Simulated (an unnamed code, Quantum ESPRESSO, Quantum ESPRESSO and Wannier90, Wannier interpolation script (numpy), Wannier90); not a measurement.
## 1T ReF2 monolayer: intrinsic Hall effects

Wanted: a Wannier model of 1T ReF2 monolayer with spin–orbit coupling, checked against the run, and its Hall response.

Calculated with Quantum ESPRESSO and Wannier90; PBE with U = 0.75 eV on Re, plane waves, spinors with spin–orbit coupling; Wannier interpolation.

### 1. Starting point

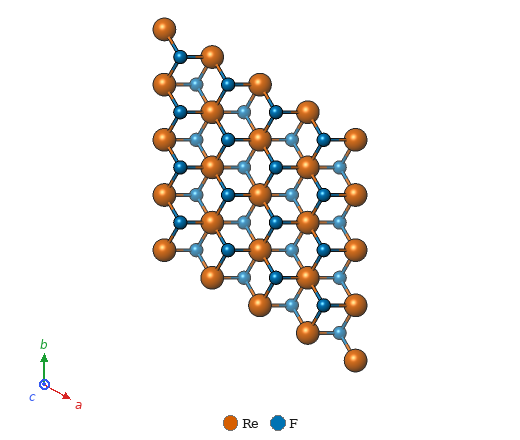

Start, viewed from above; rhenium orange, fluorine blue. 4×4×1 cells are drawn. Some periodic images of atoms are drawn too.

The cell holds 3 atoms: 1 Re and 2 F. Its edges and angles: a = 2.854 Å, b = 2.854 Å, c = 15.400 Å, α = 90.0°, β = 90.0°, γ = 120.0°. own sheet built from covalent radii, 13 A of vacuum; start for a relaxation. Vacuum lies along c.

As a file:

```cif
data_structure
_symmetry_space_group_name_H-M 'P 1'
_symmetry_Int_Tables_number 1
_cell_length_a 2.8538
_cell_length_b 2.8538
_cell_length_c 15.4000
_cell_angle_alpha 90.000
_cell_angle_beta 90.000
_cell_angle_gamma 120.000
_cell_volume 108.61
loop_
_atom_site_label
_atom_site_type_symbol
_atom_site_fract_x
_atom_site_fract_y
_atom_site_fract_z
_atom_site_occupancy
Re1 Re 0.00000 0.00000 0.50000 1
F2 F 0.33333 0.66667 0.57793 1
F3 F 0.66667 0.33333 0.42207 1
```

 

### 2. Coarse relaxation

The built sheet is only a guess, so atoms and in-plane cell are relaxed first, cheaply: no spin–orbit coupling and a coarse mesh. The height of the cell is held.

The input, input.yaml:

```yaml
crystal:
  lattice:
    - [2.85376, 0.0, 0.0]
    - [-1.42688, 2.471429, 0.0]
    - [0.0, 0.0, 15.4]
  atoms:
    - { symbol: Re, position: [0.0, 0.0, 0.5], spin: 2.0 }
    - { symbol: F, position: [0.33333333, 0.66666667, 0.5779336] }
    - { symbol: F, position: [0.66666667, 0.33333333, 0.4220664] }
magnetization:
  spin_polarized: true
kpoints:
  mp_grid: { grid: [7, 7, 1] }
scf:
  occupations: { method: fermi_dirac, width: 0.05 }
  max_iter: 100
hamiltonian:
  xc: pbe
  hubbard: { sites: [{ species: Re, l: d, u_eff: 0.75 }] }
relax:
  adjacent_minimum: "off"
  f_tol: 0.05
  max_steps: 40
  cell: { fix: [c, alpha, beta] }
```

On the command line:

```sh
dft run input.yaml --threads 4 --pin off --max-ram 10240MiB --backend cpu --events-out ev --progress --plain --runs-dir out
```

Numbers of over 12 decimals in the logs are rounded to 6 here.

The program printed:

```text
Re: projections on atomic orbitals take those of the free atom [Kr 4d10 4f14] 5s2 5p6 5d5 6s2, of charge +0.00 (hamiltonian.pseudopotentials.projection_atoms); the dataset's partial waves leave at most 7.1e-5 of an orbital's norm unspanned inside its sphere
[...]
F+E_penalty+E_count = -12480.36393701 eV   max|allowed force component| = 1.035e-3 eV/Å   (the final SCF, on the basis selected at the relaxed cell)
  cell:  # Å, volume = 99.6761 Å³
    - [2.733820, 0, 0]
    - [-1.366910, 2.367558, 0]
    - [0, 0, 15.4]
  atoms:
    - { symbol: Re, position: [0, 0, 0.500000] }
    - { symbol: F, position: [0.333333, 0.666667, 0.606079] }
    - { symbol: F, position: [0.666667, 0.333333, 0.393921] }
[key lines of the parts left out:]
SCF converged after 6 iterations
Magnetization: 1.2041 μB (15.1020 up, 13.8980 down)
Free energy (F): -12480.363937 eV
Fermi energy:    0.743593 eV
P = ⅓ Tr σ = -0.0043 GPa (-0.043 kbar)
```

Run time: 12 s. Hardware: 4 threads of Arm Neoverse V1, shared host; peak memory 0.4 GiB.

Step by step:

```tsv
step	energy less that of the first step (eV)	largest force component (eV/Å)	pressure (GPa)	volume (Å³)
1	0.0000	4.3613	12.52	108.61
2	-1.0344	1.1602	2.43	109.92
3	-1.1540	0.7664	1.83	104.16
4	-1.2592	0.4177	0.11	96.53
5	-1.2794	0.0737	-0.58	101.96
6	-1.2906	0.0265	0.42	99.25
7	-1.2906	0.0088	0.02	99.94
8*	-1.2831	0.0092	-0.14	99.94
9	-1.2837	0.0010	0.00	99.68
10*	-1.2830	0.0010	0.00	99.68
```

Relaxation steps marked * repeat the geometry before them on a plane-wave basis chosen anew for their cell, so energy and pressure can jump there.

The run keeps the 12 symmetry operations that it works with, so distortions that break them were not tested.

```tsv
cell as run	before	after	change
a (Å)	2.854	2.734	-4.2 %
b (Å)	2.854	2.734	-4.2 %
```

The atoms that moved most (Å, along periodic axes as changes of fractional coordinates times the final cell, across vacuum about the mean position):

```tsv
atom	dx	dy	dz	length
F3	0.000	0.000	-0.433	0.433
F2	0.000	0.000	0.433	0.433
```

The relaxed structure:

```xyz
3
Lattice="2.7338 0.0000 0.0000 -1.3669 2.3676 0.0000 0.0000 0.0000 15.4000" Properties=species:S:1:pos:R:3
Re    0.0000    0.0000    7.7000
F     0.0000    1.5784    9.3336
F     1.3669    0.7892    6.0664
```

### 3. Relaxation

A finer mesh and a tighter force limit carry the relaxation on; a new start also renews the basis for the changed cell.

input.yaml, the sections that differ from step 2:

```yaml
crystal:
  lattice:
    - [2.7338199543, 0.0, 0.0]
    - [-1.3669099771, 2.3675575298, 0.0]
    - [0.0, 0.0, 15.4]
  atoms:
    - { symbol: Re, position: [0.0, 0.0, 0.5], spin: 2.0 }
    - { symbol: F, position: [0.3333333333, 0.6666666667, 0.6060792854] }
    - { symbol: F, position: [0.6666666667, 0.3333333333, 0.3939207146] }
kpoints:
  mp_grid: { grid: [10, 10, 1] }
relax:
  adjacent_minimum: "off"
  f_tol: 0.01
  max_steps: 60
  cell: { fix: [c, alpha, beta] }
# magnetization, scf, hamiltonian: as in step 2
```

The program printed:

```text
[...]
Crystal: 3 atoms, lattice volume = 99.676 Å³
Basis set: ecut = 420 eV, 1965 PW (Γ), exchange–correlation on 40×40×216 points (8 copies of the dense FFT grid, shifted against one another)
Bands: 20, of which v1, the nominal top of the filled ones, is band 15 counted from 1 (14 counted from 0)
Symmetry: 12 space group operations
[...]
Occupation matrices written to <dir>
--- Relaxed structure (4 steps of the walk, 4 accepted, 1 SCFs on fresh bases) ---
[...]
cell:  # Å, volume = 98.6708 Å³
    - [2.719999, -2.8721591593737235e-11, 0]
    - [-1.359999, 2.355588, 0]
    - [0, 0, 15.4]
  atoms:
    - { symbol: Re, position: [0, 0, 0.500000] }
    - { symbol: F, position: [0.333333, 0.666667, 0.607172] }
    - { symbol: F, position: [0.666667, 0.333333, 0.392828] }
[key lines of the parts left out:]
SCF converged after 6 iterations
Magnetization: 1.0388 μB (15.0194 up, 13.9806 down)
Free energy (F): -12480.349598 eV
Fermi energy:    0.748566 eV
P = ⅓ Tr σ = -0.0233 GPa (-0.233 kbar)
```

Run time: 7.7 s. Hardware: 4 threads; peak memory 0.42 GiB; 27 s of CPU time.

Step by step:

```tsv
step	energy less that of the first step (eV)	largest force component (eV/Å)	pressure (GPa)	volume (Å³)
1	0.0000	0.0899	-0.12	99.68
2	-0.0048	0.0305	0.25	98.38
3	-0.0045	0.0204	-0.09	98.72
4	-0.0046	0.0009	0.01	98.67
5*	-0.0030	0.0007	-0.02	98.67
```

Relaxation steps marked * repeat the geometry before them on a plane-wave basis chosen anew for their cell, so energy and pressure can jump there.

The run keeps the 12 symmetry operations that it works with, so distortions that break them were not tested.

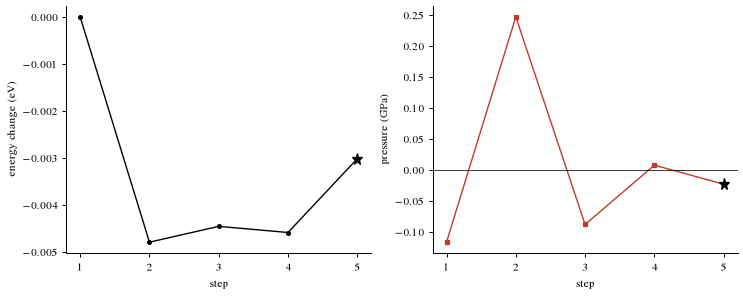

Energy and pressure along the relaxation. Stars mark steps on a basis chosen anew.

```tsv
cell as run	before	after	change
a (Å)	2.734	2.720	-0.5 %
b (Å)	2.734	2.720	-0.5 %
```

The atoms that moved most (Å, along periodic axes as changes of fractional coordinates times the final cell, across vacuum about the mean position):

```tsv
atom	dx	dy	dz	length
F2	0.000	0.000	0.017	0.017
F3	0.000	0.000	-0.017	0.017
```

The relaxed structure:

```xyz
3
Lattice="2.7200 0.0000 0.0000 -1.3600 2.3556 0.0000 0.0000 0.0000 15.4000" Properties=species:S:1:pos:R:3
Re    0.0000    0.0000    7.7000
F     0.0000    1.5704    9.3504
F     1.3600    0.7852    6.0496
```

The net moment goes from 1.20 to 1.04 μB between the two meshes, so the state isn't converged in the mesh.

The relaxations use PAW potentials, the runs below norm-conserving ones.

### 4. Self-consistent run

Without spin–orbit coupling the anomalous Hall conductivity of a collinear magnet vanishes, so the run uses two-component states. It also sets the energy scale for the windows of the Wannier step. With the coupling on, the direction of the moments lowers the symmetry and decides which components may be finite.

Starting order: parallel moments, majority spin along (0.00, 0.00, 1.00).

The input, scf.in:

```
&control
  calculation = 'scf', prefix = 'w', outdir = './tmp', pseudo_dir = './pseudo'
/
&system
  ibrav = 0, nat = 3, ntyp = 2
  ecutwfc = 71
  occupations = 'smearing', smearing = 'mv', degauss = 0.009996
  nbnd = 39
  noncolin = .true., lspinorb = .true.
  starting_magnetization(1) = 0.200, angle1(1) = 0.0000, angle2(1) = 0.0000
/
&electrons
  conv_thr = 1e-09, mixing_beta = 0.4, mixing_mode = 'TF', electron_maxstep = 100
/
CELL_PARAMETERS angstrom
 2.71999879 -0.00000000 -0.00000000
 -1.35999939 2.35558805 0.00000000
 -0.00000000 -0.00000000 15.40000000
ATOMIC_SPECIES
 Re 1.0 Re.upf
 F 1.0 F.upf
ATOMIC_POSITIONS crystal
 Re -0.00000000 0.00000000 0.50000000
 F 0.33333333 0.66666667 0.60717199
 F 0.66666667 0.33333333 0.39282801
K_POINTS automatic
 9 9 1 0 0 0
HUBBARD ortho-atomic
 U Re-5d 0.75
```

On the command line:

```sh
OMP_NUM_THREADS=1 mpirun -n 4 pw.x -nk 4 -in scf.in > scf.out
```

The program printed:

```text
[excerpt: banner, timings and solver notes left out]
Program PWSCF v.7.5 starts
     bravais-lattice index     =            0
     lattice parameter (alat)  =       5.1401  a.u.
     unit-cell volume          =     665.8638 (a.u.)^3
     number of atoms/cell      =            3
     number of atomic types    =            2
     number of electrons       =        29.00
     number of Kohn-Sham states=           39
     kinetic-energy cutoff     =      71.0000  Ry
     charge density cutoff     =     284.0000  Ry
     scf convergence threshold =      1.0E-09
     mixing beta               =       0.4000
     number of iterations used =            8  TF        mixing
     Exchange-correlation= PBE
                           (   1   4   3   4   0   0   0)
     Noncollinear calculation with spin-orbit
     Hubbard projectors: ortho-atomic
     Hubbard parameters of DFT+U (Dudarev formulation) in eV:
     U(Re-5d) =  0.7500
     Internal variables: lda_plus_u =T, lda_plus_u_kind = 0
     Internal variables: orbital_resolved =F, hub_pot_fix =F, apply_U = F
     celldm(1)=   5.140053  celldm(2)=   0.000000  celldm(3)=   0.000000
     celldm(4)=   0.000000  celldm(5)=   0.000000  celldm(6)=   0.000000
     crystal axes: (cart. coord. in units of alat)
               a(1) = (   1.000000  -0.000000  -0.000000 )
               a(2) = (  -0.500000   0.866025   0.000000 )
               a(3) = (  -0.000000  -0.000000   5.661767 )
     reciprocal axes: (cart. coord. in units 2 pi/alat)
               b(1) = (  1.000000  0.577350  0.000000 )
               b(2) = (  0.000000  1.154701  0.000000 )
               b(3) = (  0.000000  0.000000  0.176623 )
     PseudoPot. # 1 for Re read from file:
     ./pseudo/Re.upf
     Pseudo is Norm-conserving + core correction, Zval = 15.0
     Generated using ONCVPSP code by D. R. Hamann
     PseudoPot. # 2 for F  read from file:
     ./pseudo/F.upf
     Pseudo is Norm-conserving + core correction, Zval =  7.0
     Generated using ONCVPSP code by D. R. Hamann
     atomic species   valence    mass     pseudopotential
     Re               15.00     1.00000     Re( 1.00)
     F                 7.00     1.00000     F ( 1.00)
     12 Sym. Ops., with inversion, found
   Cartesian axes
     site n.     atom                  positions (alat units)
         1        Re     tau(   1) = (  -0.0000000   0.0000000   2.8308836  )
[... cut ...]
    -2.5865  -2.3707  -1.8154  -1.6137   0.5575   1.1671   1.3698   1.8967
     2.3629   2.6976   5.5937   5.8812  10.0497  10.0998  10.1756
          k = 0.2222 0.5132 0.0000 (  6739 PWs)   bands (ev):
   -80.4791 -80.1933 -50.4087 -50.3415 -39.7355 -39.7270 -39.4068 -39.2738
   -23.9243 -23.8331 -23.7361 -23.6559  -7.3669  -7.2098  -6.8790  -6.7180
    -6.5795  -6.5206  -6.2083  -5.9783  -5.8537  -5.7296  -5.5304  -5.4027
    -2.7005  -2.4855  -0.5399  -0.3241   0.5935   1.1099   1.3698   1.7985
     2.0937   2.3883   8.4226   8.7034  10.1617  10.3935  12.2602
          k = 0.3333 0.5774 0.0000 (  6705 PWs)   bands (ev):
   -80.4733 -80.1876 -50.4211 -50.3528 -39.7127 -39.6871 -39.4865 -39.3725
   -23.8651 -23.8292 -23.6784 -23.6505  -7.0218  -6.8953  -6.7894  -6.7111
    -6.6766  -6.6365  -6.3085  -6.1259  -6.0769  -5.8883  -5.7813  -5.7054
    -1.4949  -1.3229  -1.2756  -1.0835   0.5898   1.0193   1.2165   1.7926
     1.8499   1.8857   8.6845   8.9699  11.9048  12.1125  12.8003
     the Fermi energy is     0.7722 ev
!    total energy              =    -272.27977690 Ry
     estimated scf accuracy    <          2.3E-10 Ry
     smearing contrib. (-TS)   =      -0.00007605 Ry
     internal energy E=F+TS    =    -272.27970085 Ry
     The total energy is F=E-TS. E is the sum of the following terms:
     one-electron contribution =   -1236.49107358 Ry
     hartree contribution      =     621.36175395 Ry
     xc contribution           =     -56.64232149 Ry
     ewald contribution        =     399.43703114 Ry
     Hubbard energy            =       0.05490912 Ry
     total magnetization       =    -0.00    -0.00     0.72 Bohr mag/cell
     absolute magnetization    =     0.77 Bohr mag/cell
     convergence has been achieved in  23 iterations
     XML data file, charge density, pseudopotentials, collected wavefunctions
     Called by init_run:
     Called by electrons:
     Called by c_bands:
     Called by *egterg:
     Called by h_psi:
     General routines
     Parallel routines
     Hubbard U routines
=------------------------------------------------------------------------------=
   JOB DONE.
=------------------------------------------------------------------------------=
Note: The following floating-point exceptions are signalling: IEEE_UNDERFLOW_FLAG
Note: The following floating-point exceptions are signalling: IEEE_UNDERFLOW_FLAG
Note: The following floating-point exceptions are signalling: IEEE_UNDERFLOW_FLAG
Note: The following floating-point exceptions are signalling: IEEE_UNDERFLOW_FLAG
Note: The following floating-point exceptions are signalling: IEEE_UNDERFLOW_FLAG
Note: The following floating-point exceptions are signalling: IEEE_UNDERFLOW_FLAG
Note: The following floating-point exceptions are signalling: IEEE_UNDERFLOW_FLAG
```

Read from the output:

```
Fermi energy           : 0.7722 eV
magnetization          : 0, 0, 0.72 μB
absolute magnetization : 0.77 μB
```

Spin moment in the sphere by atom:

```tsv
atom	x (μB)	y (μB)	z (μB)	size
Re1	0.000	0.000	0.406	0.406
F2	0.000	0.000	0.085	0.085
F3	0.000	0.000	0.085	0.085
```

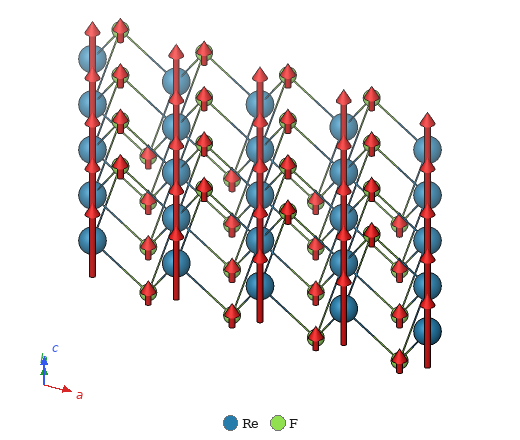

Spin moment in the sphere as arrows, the longest 0.406 μB. Each arrow also spans its atom, so small moments look longer than they are. 4×4×1 cells are drawn. Some periodic images of atoms are drawn too.

The largest moment ends at 0.41 μB, far under the largest typed one.

### 5. Reference path

A path that lies mostly off the mesh serves as the test of the interpolation.

The input, bands.in:

```
&control
  calculation = 'bands', prefix = 'w', outdir = './tmp', pseudo_dir = './pseudo', verbosity = 'low'
/
&system
  ibrav = 0, nat = 3, ntyp = 2
  ecutwfc = 71
  occupations = 'smearing', smearing = 'mv', degauss = 0.009996
  nbnd = 39
  noncolin = .true., lspinorb = .true.
  starting_magnetization(1) = 0.200, angle1(1) = 0.0000, angle2(1) = 0.0000
/
&electrons
  conv_thr = 1e-09, mixing_beta = 0.4, mixing_mode = 'TF', electron_maxstep = 100, diago_full_acc = .true.
/
CELL_PARAMETERS angstrom
 2.71999879 -0.00000000 -0.00000000
 -1.35999939 2.35558805 0.00000000
 -0.00000000 -0.00000000 15.40000000
ATOMIC_SPECIES
 Re 1.0 Re.upf
 F 1.0 F.upf
ATOMIC_POSITIONS crystal
 Re -0.00000000 0.00000000 0.50000000
 F 0.33333333 0.66666667 0.60717199
 F 0.66666667 0.33333333 0.39282801
K_POINTS crystal_b
4
 0.00000000 0.00000000 0.00000000 10
 0.50000000 0.00000000 -0.00000000 10
 0.33333333 0.33333333 -0.00000000 10
 0.00000000 0.00000000 0.00000000 10
HUBBARD ortho-atomic
 U Re-5d 0.75
```

On the command line:

```sh
OMP_NUM_THREADS=1 mpirun -n 4 pw.x -nk 4 -in bands.in > bands.out
```

The program printed:

```text
[excerpt: banner, timings and solver notes left out]
[banner, memory and clock lines left out]
     bravais-lattice index     =            0
     lattice parameter (alat)  =       5.1401  a.u.
     unit-cell volume          =     665.8638 (a.u.)^3
     number of atoms/cell      =            3
     number of atomic types    =            2
     number of electrons       =        29.00
     number of Kohn-Sham states=           39
     kinetic-energy cutoff     =      71.0000  Ry
     charge density cutoff     =     284.0000  Ry
     Exchange-correlation= PBE
[...]
1.8155   1.8760   2.1496   2.5401   5.9705   6.0569   6.3513
          k = 0.0000 0.0000 0.0000 (  6667 PWs)   bands (ev):
   -80.5746 -80.2889 -50.1731 -50.1269 -39.5347 -39.3557 -38.8087 -38.4644
   -24.5831 -24.4160 -24.2572 -24.0921  -8.7499  -8.5509  -5.9110  -5.6549
    -4.9942  -4.9525  -4.8055  -4.7531  -4.2479  -4.1971  -4.1487  -4.0952
    -3.9720  -3.7445  -1.6611  -1.4129  -0.9604  -0.7005   0.9575   1.1398
     1.7773   1.9059   2.1987   2.6026   5.7804   5.8642   6.2673
     XML data file, pseudopotentials, collected wavefunctions
     Hubbard U routines
     Hubbard U routines
```

### 6. States on the Wannier mesh

This interface needs every point of a uniform mesh, without symmetry, and many empty states for the outer window.

The input, nscf.in:

```
&control
  calculation = 'nscf', prefix = 'w', outdir = './tmp', pseudo_dir = './pseudo', verbosity = 'low'
/
&system
  ibrav = 0, nat = 3, ntyp = 2
  ecutwfc = 71
  occupations = 'smearing', smearing = 'mv', degauss = 0.009996
  nbnd = 102
  noncolin = .true., lspinorb = .true.
  starting_magnetization(1) = 0.200, angle1(1) = 0.0000, angle2(1) = 0.0000
  nosym = .true., noinv = .true.
/
&electrons
  conv_thr = 1e-09, mixing_beta = 0.4, mixing_mode = 'TF', electron_maxstep = 100, diago_full_acc = .true.
/
CELL_PARAMETERS angstrom
 2.71999879 -0.00000000 -0.00000000
 -1.35999939 2.35558805 0.00000000
 -0.00000000 -0.00000000 15.40000000
ATOMIC_SPECIES
 Re 1.0 Re.upf
 F 1.0 F.upf
ATOMIC_POSITIONS crystal
 Re -0.00000000 0.00000000 0.50000000
 F 0.33333333 0.66666667 0.60717199
 F 0.66666667 0.33333333 0.39282801
K_POINTS crystal
36
 0.0000000000 0.0000000000 0.0000000000 0.02777778
 0.0000000000 0.1666666667 0.0000000000 0.02777778
 0.0000000000 0.3333333333 0.0000000000 0.02777778
 ... (the rest of the uniform mesh)
HUBBARD ortho-atomic
 U Re-5d 0.75
```

On the command line:

```sh
OMP_NUM_THREADS=1 mpirun -n 4 pw.x -nk 4 -in nscf.in > nscf.out
```

The program printed:

```text
[excerpt: banner, timings and solver notes left out]
[banner, memory and clock lines left out]
     bravais-lattice index     =            0
     lattice parameter (alat)  =       5.1401  a.u.
     unit-cell volume          =     665.8638 (a.u.)^3
     number of atoms/cell      =            3
     number of atomic types    =            2
     number of electrons       =        29.00
     number of Kohn-Sham states=          102
     kinetic-energy cutoff     =      71.0000  Ry
     charge density cutoff     =     284.0000  Ry
[...]
21.8677  21.9330  22.0742  22.1480  22.6336  22.7074  22.7113  22.7443
    23.1573  23.2991  23.7275  23.7900  24.2085  24.3109  24.6123  24.6541
    25.0490  25.1067  25.9492  26.0727  26.0864  26.1441  26.6088  26.7193
    27.8113  27.8874  28.4373  28.5781  28.7271  28.8800  29.6441  29.7214
    30.2781  30.3516  30.6889  30.7541  31.2320  31.3919
     the Fermi energy is     0.7441 ev
     (compare with:     0.7722 eV, computed in scf)
     XML data file, pseudopotentials, collected wavefunctions
     Hubbard U routines
     Hubbard U routines
```

### 7. The interface to Wannier90

Overlaps between neighbouring points give spreads and the position operator; the spin matrices serve the spin current.

The input, pw2wan.in:

```
&inputpp
  outdir = './tmp', prefix = 'w', seedname = 'w'
  write_mmn = .true., write_amn = .true., write_spn = .true., spn_formatted = .true.
/
```

On the command line:

```sh
OMP_NUM_THREADS=1 mpirun -n 4 pw2wannier90.x -in pw2wan.in > pw2wannier90.out
```

The program printed:

```text
[excerpt: banner, timings and solver notes left out]
[banner, memory and clock lines left out]
     Reading nscf_save data
     ./tmp/w.save/
     IMPORTANT: XC functional enforced from input :
     Exchange-correlation= PBE
                           (   1   4   3   4   0   0   0)
     Any further DFT definition will be discarded
     Please, verify this is what you really want
     Reading collected, re-writing distributed wavefunctions
      Spin CASE ( non-collinear )
  Wannier mode is: standalone
  -----------------
  *** Reading nnkp
  -----------------
[...]
-0.000000    0.000000    2.830884  2  1  1    1.000000
[... cut ...]
  *** Compute  A projections
  Number of local k points =       36
  AMN calculated
  ---------------
  *** Compute  M
  ---------------
  Number of local k points =       36
  MMN calculated
  ------------------
  *** Compute  Spin
  ------------------
  Number of local k points =       36
  SPIN calculated
  *** Orbital terms are not computed
  *** SHC terms are not computed
  ----------------
  *** Write bands
  ----------------
  *** Plot info is not printed
  *** Parity info is not printed
  ------------
  *** Stop pp
  ------------
     Internal routines:
     Internal routines:
```

(Part 1 of 3 ends here.)

[Logs and program files are shortened in this print: banners, set-up blocks, solver, clock and traceback lines can be left out without a mark of their own.]

[Logs are printed without paths, hosts, clocks, repeated set-up lines and the standing remarks that a program may print on its own settings, such as how far it seeks lower states.]

[Hosts, paths, dates, database ids (printed as entryN), source tags and the programs' standing remarks are cut or masked in the printed files.]

[Where a cell is said to come from a database of computed structures, the database is the Materials Project.]

[Lattice constants of own cells that a recipe calls measured were typed without a cited source.]
